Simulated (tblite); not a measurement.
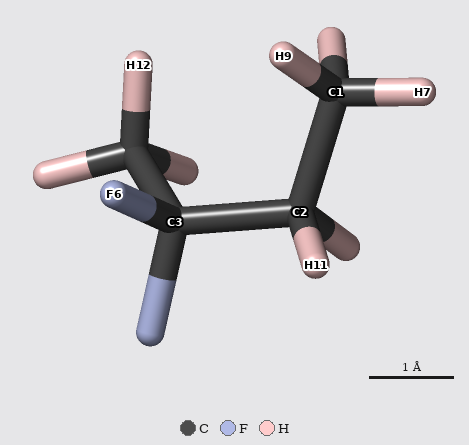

Fig. 1: The structure as given in the input (stick view, seen at a tilt; atoms are numbered from 1 in the order of the input). Bond lengths as drawn: C–C 1.52 to 1.53 Å, C–F 1.37 Å and C–H 1.09 Å.

Molecular dynamics of C4H8F2 (part 1 of 3)

- system: C4H8F2 (2,2-difluorobutane)
- method: GFN2-xTB Langevin dynamics, gas phase (tblite 0.8.0)

It belongs to a series of runs on one base structure; here: constitutional isomer.

**The input**
```
{"job": {"kind": "md", "xc": "GFN2-xTB", "basis": "xTB", "temperature": 200, "steps": 2000, "every": 50}, "charge": 0, "multiplicity": 1}
C     -1.528150    -0.228594     0.564530
C     -0.615321    -0.581596    -0.602929
C      0.609138     0.325063    -0.691659
C      1.505839     0.355487     0.532289
F      1.352124    -0.057268    -1.780236
F      0.210439     1.600922    -0.989913
H     -2.445587    -0.806997     0.499815
H     -1.052848    -0.449207     1.516636
H     -1.785382     0.827409     0.535654
H     -0.263337    -1.611488    -0.524976
H     -1.160589    -0.477852    -1.543628
H      0.984211     0.831698     1.356541
H      1.788165    -0.656888     0.805887
H      2.400620     0.928837     0.299823
```

The first line tells a small driver script what to run in tblite; the rest is the geometry in Å.

Run as:
```bash
OMP_NUM_THREADS=1 python <driver script> task.json out
```

**Output**
```
t/fs     T/K      E/eV
    0.0   154.9   -602.04883
   25.0   116.2   -601.84487
   50.0   126.1   -601.81061
   75.0   140.5   -601.70829
  100.0   146.4   -601.72649
  125.0   148.2   -601.69997
  150.0   178.2   -601.73998
  175.0   248.4   -601.79944
  200.0   168.6   -601.65209
  225.0   238.5   -601.67605
  250.0   253.1   -601.67754
  275.0   204.3   -601.70458
  300.0   256.8   -601.78997
  325.0   210.7   -601.68212
  350.0   240.7   -601.71870
  375.0   240.8   -601.56118
  400.0   246.4   -601.66168
  425.0   160.0   -601.61095
  450.0   160.0   -601.76163
  475.0   144.8   -601.62344
  500.0   157.6   -601.69051
  525.0   204.0   -601.78634
  550.0   220.2   -601.75773
  575.0   257.3   -601.68009
  600.0   242.1   -601.75207
  625.0   203.0   -601.71990
  650.0   156.3   -601.58258
  675.0   149.5   -601.66398
  700.0   169.7   -601.53714
  725.0   168.2   -601.50934
  750.0   276.3   -601.62736
  775.0   239.2   -601.66664
  800.0   236.8   -601.74466
  825.0   191.3   -601.74113
  850.0   277.4   -601.82185
  875.0   107.4   -601.46914
  900.0   225.1   -601.51574
  925.0   220.7   -601.69996
  950.0   170.0   -601.50290
  975.0   239.4   -601.75969
 1000.0   202.5   -601.68575
```

**Trajectory as extended XYZ (Å, eV, eV/Å), 41 frames, from step=0 to step=40**
```
14
Properties=species:S:1:pos:R:3:forces:R:3 step=0 time_fs=0.0 energy=-602.04883 temperature=154.9
C    -1.5281   -0.2286    0.5645    0.0039  -0.0004   0.0011
C    -0.6153   -0.5816   -0.6029    0.0020   0.0013  -0.0024
C     0.6091    0.3251   -0.6917    0.0018   0.0026  -0.0010
C     1.5058    0.3555    0.5323    0.0047  -0.0025   0.0028
F     1.3521   -0.0573   -1.7802   -0.0077  -0.0025   0.0022
F     0.2104    1.6009   -0.9899   -0.0010   0.0003   0.0017
H    -2.4456   -0.8070    0.4998   -0.0040  -0.0055   0.0002
H    -1.0528   -0.4492    1.5166    0.0032  -0.0002   0.0040
H    -1.7854    0.8274    0.5357   -0.0008   0.0059  -0.0025
H    -0.2633   -1.6115   -0.5250   -0.0026   0.0034   0.0018
H    -1.1606   -0.4779   -1.5436    0.0023  -0.0022  -0.0054
H     0.9842    0.8317    1.3565   -0.0019  -0.0018  -0.0058
H     1.7882   -0.6569    0.8059    0.0027   0.0062  -0.0029
H     2.4006    0.9288    0.2998   -0.0025  -0.0045   0.0061
14
Properties=species:S:1:pos:R:3:forces:R:3 step=1 time_fs=25.0 energy=-601.84487 temperature=116.2
C    -1.5565   -0.2345    0.5301    0.1194  -1.4178   0.5958
C    -0.6016   -0.5816   -0.6145   -1.1241  -0.0128  -1.0269
C     0.6201    0.3046   -0.6853    0.3476   0.9035  -0.2380
C     1.5154    0.3972    0.5386   -0.0273  -0.0868   0.1397
F     1.3723   -0.0856   -1.7786   -0.3353   0.3365   0.3601
F     0.1837    1.6149   -0.9666    0.4048  -0.8818  -0.0923
H    -2.4700   -0.9244    0.5635    1.3204   1.0205  -0.2291
H    -0.9579   -0.4246    1.4555   -0.8454   0.3768  -0.4438
H    -1.8609    0.7921    0.4516   -0.1971   0.2613   0.1812
H    -0.3012   -1.6163   -0.5067    0.2210  -0.1969  -0.1470
H    -1.1077   -0.4571   -1.6238    0.3875  -0.2239   1.0361
H     0.9525    0.9199    1.3086    0.1013  -0.1173   0.0969
H     1.8243   -0.5899    0.8711   -0.2052  -0.0668   0.0396
H     2.4289    0.9565    0.3437   -0.1675   0.1056  -0.2722
14
Properties=species:S:1:pos:R:3:forces:R:3 step=2 time_fs=50.0 energy=-601.81061 temperature=126.1
C    -1.5777   -0.1827    0.5063    0.4760  -0.8091  -0.6662
C    -0.5542   -0.6087   -0.5837   -1.2494  -0.6353   0.7664
C     0.5842    0.3280   -0.6635    1.8608   0.5487  -0.5743
C     1.5534    0.3907    0.5012   -0.4185  -1.2236   0.7850
F     1.3739   -0.0637   -1.7544   -0.3740   0.2385  -0.0052
F     0.1553    1.5739   -0.9665   -0.1323   0.3798  -0.2674
H    -2.3994   -0.9025    0.4890    0.0168   0.2376   0.0023
H    -1.1186   -0.2432    1.4964   -0.1850   0.4340  -0.2399
H    -1.9398    0.7988    0.2019    0.0180  -0.0739   0.5953
H    -0.1739   -1.6236   -0.4363   -0.0710   0.0993   0.1452
H    -1.0711   -0.5881   -1.5360   -0.0767  -0.0165  -0.3243
H     1.0516    0.8832    1.3614    0.5400  -0.6210  -0.4565
H     1.8475   -0.6801    0.6531   -0.4059   0.8730   0.5385
H     2.4840    0.8773    0.2686    0.0011   0.5684  -0.2989
14
Properties=species:S:1:pos:R:3:forces:R:3 step=3 time_fs=75.0 energy=-601.70829 temperature=140.5
C    -1.5930   -0.1471    0.5101    2.9683   1.2293  -1.2520
C    -0.5325   -0.6582   -0.5403   -0.6198  -0.6959   1.3500
C     0.6055    0.3042   -0.6760    1.3154   0.7667  -0.3407
C     1.6189    0.3322    0.5136    0.1212  -0.3128  -1.8357
F     1.3490    0.0241   -1.8162   -0.3331  -0.0992   0.2538
F     0.0986    1.5571   -0.9461    0.3189  -0.2046   0.2684
H    -2.3094   -0.8634    0.5302   -2.3489  -1.7270   0.1756
H    -1.1091   -0.0876    1.4737   -0.0149   0.2198   0.2217
H    -1.9526    0.8271    0.1823   -0.1027  -0.1766   0.2181
H    -0.1248   -1.6260   -0.1848   -0.1787   0.3894  -0.1653
H    -1.0234   -0.8544   -1.4875    0.0187   0.2706  -0.2203
H     1.1558    0.8546    1.3101   -0.1109   0.1169   0.8345
H     1.9059   -0.6997    0.6819   -0.3689  -0.0959   0.5477
H     2.5768    0.7943    0.2224   -0.6646   0.3193  -0.0558
14
Properties=species:S:1:pos:R:3:forces:R:3 step=4 time_fs=100.0 energy=-601.72649 temperature=146.4
C    -1.5743   -0.1423    0.4614    0.3108  -0.7058  -1.9415
C    -0.5033   -0.7026   -0.4951   -1.0994   0.1795  -1.1885
C     0.6227    0.2586   -0.7109    0.5930   1.0563   0.9084
C     1.5705    0.3781    0.4771    1.0803   1.4251  -1.4858
F     1.3395    0.0293   -1.8424   -0.2817  -0.1337  -0.1024
F     0.1085    1.5518   -0.8552    0.1008  -0.5259  -0.4821
H    -2.2995   -0.9438    0.5086   -0.5315   0.4338   0.2310
H    -1.1748    0.0762    1.3943    0.6415   0.1247   1.7022
H    -1.9119    0.7889    0.0317   -0.6501  -0.0356  -0.0186
H    -0.1525   -1.6545   -0.1518    0.3913  -0.4488   0.1777
H    -0.9831   -0.8537   -1.4960    0.2288  -0.0241   0.6325
H     1.0446    0.8848    1.2459   -0.3218   0.1436   0.8430
H     2.0146   -0.5352    0.7734    0.1633  -0.7935   0.2718
H     2.3879    1.0771    0.1282   -0.6255  -0.6955   0.4524
14
Properties=species:S:1:pos:R:3:forces:R:3 step=5 time_fs=125.0 energy=-601.69997 temperature=148.2
C    -1.6201   -0.1966    0.3882    0.9141   0.0001   0.8775
C    -0.5239   -0.7093   -0.5248    0.9780  -0.4030   0.7746
C     0.6305    0.3298   -0.6251   -0.1121  -1.1567  -0.4377
C     1.6473    0.4735    0.5002   -1.0018  -1.1019   0.8363
F     1.2656   -0.0133   -1.8023    0.6642  -0.0641   0.0721
F     0.1517    1.5325   -0.9084   -0.8193   1.3910  -0.1682
H    -2.4063   -0.9464    0.5911    0.4920   0.6814  -0.1827
H    -1.0563    0.0814    1.3122   -0.8792  -0.4737  -0.1766
H    -1.9667    0.7469    0.0190   -0.7745   0.1974  -0.3230
H    -0.0931   -1.6141   -0.0595   -0.0581   0.1825  -0.2834
H    -0.7976   -0.9701   -1.5440   -0.3767   0.1852   0.0162
H     1.1280    0.6651    1.4843    0.5230  -0.1913  -1.0947
H     2.1883   -0.4815    0.5560    0.0359   0.4852   0.1336
H     2.2873    1.2982    0.2660    0.4144   0.2678  -0.0441
14
Properties=species:S:1:pos:R:3:forces:R:3 step=6 time_fs=150.0 energy=-601.73998 temperature=178.2
C    -1.7108   -0.1918    0.4044    0.6061   1.5010   0.8442
C    -0.4823   -0.6774   -0.3441    0.3363  -0.2240  -0.8769
C     0.6398    0.3578   -0.6450   -0.6254  -0.9094  -0.9765
C     1.6764    0.4099    0.3925    0.0854  -0.0271   1.6845
F     1.3340   -0.0517   -1.7913   -0.8091   0.2221  -0.0712
F     0.1128    1.5825   -0.9543    0.2093  -0.4151   0.0762
H    -2.4801   -0.9542    0.3829    0.0319   0.0815   0.1500
H    -1.4530    0.1032    1.4741   -0.4293  -0.4975  -1.2475
H    -2.0698    0.7299   -0.1074    0.0188  -0.6616   0.4470
H    -0.0319   -1.5679    0.1261   -0.0969   0.4356  -0.1025
H    -0.8243   -0.9676   -1.3400   -0.0703  -0.2511  -0.0820
H     1.1381    0.5024    1.3455    0.5603   0.2669   0.0008
H     2.2368   -0.5282    0.4044   -0.0812   0.2004  -0.0736
H     2.3411    1.2323    0.1910    0.2641   0.2782   0.2276
14
Properties=species:S:1:pos:R:3:forces:R:3 step=7 time_fs=175.0 energy=-601.79944 temperature=248.4
C    -1.7034   -0.0843    0.3770   -0.0647  -0.8363  -0.8332
C    -0.4904   -0.6923   -0.3231    1.2519  -0.3960   0.6087
C     0.6691    0.2864   -0.6326   -0.7323   0.3947  -0.5847
C     1.7168    0.4706    0.4504    0.9848   0.3782  -1.5836
F     1.3081   -0.0405   -1.8064   -0.1012  -0.4232   0.2508
F     0.0840    1.4940   -0.9886    0.3373  -0.0671   0.4427
H    -2.4173   -0.9126    0.3812   -0.1387   0.2552   0.4314
H    -1.4395    0.2054    1.3726   -0.1445   0.3457   0.4003
H    -2.1646    0.7122   -0.2038    0.2974   0.1348   0.2061
H    -0.0443   -1.4807    0.3450   -0.4858   0.4557  -0.6738
H    -0.8120   -1.1413   -1.2542    0.0661  -0.1181  -0.2205
H     1.2503    0.7505    1.3455   -0.5233   0.2197   1.2362
H     2.3168   -0.4465    0.5528   -0.3374   0.4237  -0.0208
H     2.3796    1.3119    0.1146   -0.4097  -0.7671   0.3404
14
Properties=species:S:1:pos:R:3:forces:R:3 step=8 time_fs=200.0 energy=-601.65209 temperature=168.6
C    -1.5867   -0.0093    0.3447   -0.9700  -2.2782  -0.4165
C    -0.4406   -0.7438   -0.3327    0.9492   0.0674   1.6508
C     0.6425    0.2781   -0.6514    0.0979   0.8788   0.2033
C     1.6220    0.6244    0.4990   -0.5407  -0.1800   0.5240
F     1.2525   -0.1601   -1.7737    0.9694  -0.0152  -0.2902
F     0.1061    1.4785   -1.0340   -0.3325   0.1450  -0.2663
H    -2.3377   -0.7930    0.5715    0.1282   0.4694   0.1116
H    -1.2719    0.4100    1.2660    0.1001   0.7382   0.4764
H    -2.0509    0.6486   -0.3642   -0.0123   0.6281   0.0873
H     0.0791   -1.4433    0.3745   -0.7124   0.2190  -0.4474
H    -0.7633   -1.3126   -1.1914    0.0148   0.1565  -0.3504
H     1.0542    0.8765    1.4562    0.5978   0.0018  -1.4940
H     2.1460   -0.2916    0.7229    0.5102  -0.1336   0.0277
H     2.3371    1.4353    0.2223   -0.7997  -0.6972   0.1837
14
Properties=species:S:1:pos:R:3:forces:R:3 step=9 time_fs=225.0 energy=-601.67605 temperature=238.5
C    -1.6128    0.0749    0.4075    0.5589  -0.0122   0.2667
C    -0.4407   -0.6897   -0.2352   -0.5104   0.3172  -0.9291
C     0.6544    0.2674   -0.6987    0.0555   0.7591   0.4550
C     1.5285    0.6855    0.4811   -1.0239   0.1304   0.7263
F     1.3592   -0.3229   -1.7501   -0.4920   0.9002   0.8255
F     0.1031    1.4694   -1.1307    0.2513  -0.8280  -0.7079
H    -2.3550   -0.5877    0.8190   -0.1001  -0.4641   0.0750
H    -1.2778    0.7184    1.2552   -0.2667  -0.2446  -0.9259
H    -2.0973    0.6187   -0.4030    0.1098   0.3917   0.4256
H     0.0612   -1.4134    0.3877   -0.2304  -0.3043   0.3380
H    -0.8176   -1.1824   -1.1505    0.0662  -0.0563   0.4391
H     0.8253    1.0139    1.3026    0.6531   0.0085  -0.9703
H     1.9909   -0.1867    0.8970    0.8328  -0.2192  -0.0734
H     2.1850    1.5153    0.2263    0.0958  -0.3785   0.0554
14
Properties=species:S:1:pos:R:3:forces:R:3 step=10 time_fs=250.0 energy=-601.67754 temperature=253.1
C    -1.6739    0.0830    0.4290    0.0415  -0.0122   2.1961
C    -0.5247   -0.6355   -0.2234   -0.3103   0.3123  -0.9379
C     0.6099    0.2679   -0.5975    0.5504   1.1616  -1.9858
C     1.5553    0.7488    0.4618   -0.1780  -0.0269   0.7279
F     1.4209   -0.3008   -1.5785   -0.2355  -0.6587   0.4772
F     0.1415    1.3450   -1.3838   -0.1237  -0.2758   1.0726
H    -2.4178   -0.6229    0.8507    0.2299   0.2683  -0.7926
H    -1.2446    0.5192    1.3551   -0.3832   0.3759  -0.4502
H    -2.1400    0.8523   -0.1707    0.0446  -0.1079  -0.0907
H    -0.0989   -1.3492    0.4333    0.1583  -1.0041   0.5684
H    -0.8811   -1.0801   -1.1409   -0.0094  -0.4745  -0.3169
H     1.0892    1.2050    1.3147   -0.7113   0.2161   0.2657
H     2.1216   -0.0879    0.8829    0.1688   0.1886  -0.5601
H     2.1432    1.5250    0.0119    0.7580   0.0374  -0.1736
14
Properties=species:S:1:pos:R:3:forces:R:3 step=11 time_fs=275.0 energy=-601.70458 temperature=204.3
C    -1.6755    0.1827    0.4406   -0.0044  -1.2908   0.9891
C    -0.5652   -0.5666   -0.2327    1.0563  -1.2744  -1.0668
C     0.6613    0.2855   -0.6539   -1.4138   0.2936  -0.3015
C     1.4821    0.8458    0.4667    1.0267  -0.3415  -0.2808
F     1.5272   -0.4365   -1.4228   -0.5027   0.0213  -0.3141
F     0.0929    1.2716   -1.4962    1.0798  -0.4846   0.5328
H    -2.5634   -0.4709    0.6030    0.5207   0.6254  -0.6143
H    -1.3278    0.3972    1.4213    0.0811   0.7208   0.9897
H    -1.8475    1.0622   -0.1193   -0.6706   0.7417  -0.3128
H    -0.1604   -1.4391    0.3166   -0.3984   0.4211   0.0156
H    -0.9879   -0.9421   -1.1667    0.2058  -0.2421  -0.2210
H     0.9269    1.3313    1.2075   -1.0697   0.6325   0.9535
H     2.0014   -0.0080    0.9338   -0.0415   0.4123  -0.2707
H     2.1988    1.5742    0.0863    0.1306  -0.2353  -0.0986
14
Properties=species:S:1:pos:R:3:forces:R:3 step=12 time_fs=300.0 energy=-601.78997 temperature=256.8
C    -1.6234    0.2539    0.4503    1.8866   0.9593   0.5772
C    -0.5564   -0.5795   -0.2994   -0.2447   0.1337   1.0461
C     0.6516    0.2926   -0.6974   -1.0874  -0.6588   0.8681
C     1.3195    0.9322    0.5077    0.2032   0.7589   0.2246
F     1.4913   -0.5585   -1.3493    0.4697   0.4642  -0.3936
F     0.2275    1.2519   -1.5441    0.2779   0.2486  -0.6980
H    -2.5525   -0.2273    0.4789   -1.1999  -0.6078  -0.2361
H    -1.3289    0.4186    1.5030   -0.0536  -0.0332  -0.4360
H    -1.6992    1.2541   -0.0281   -0.1400  -0.7484   0.2162
H    -0.1102   -1.4228    0.2762   -0.6009   0.5320  -0.0701
H    -1.0860   -1.0043   -1.1370    0.3426  -0.0589  -0.6664
H     0.5928    1.5359    1.0973    0.4518  -0.6622  -0.4656
H     1.7589    0.1418    1.1105   -0.0490   0.1394   0.0987
H     2.1102    1.6409    0.2048   -0.2565  -0.4668  -0.0651
```

The tblite run behind this (14 atoms in its input) took 24 s (wall time) on one thread (processor not recorded).
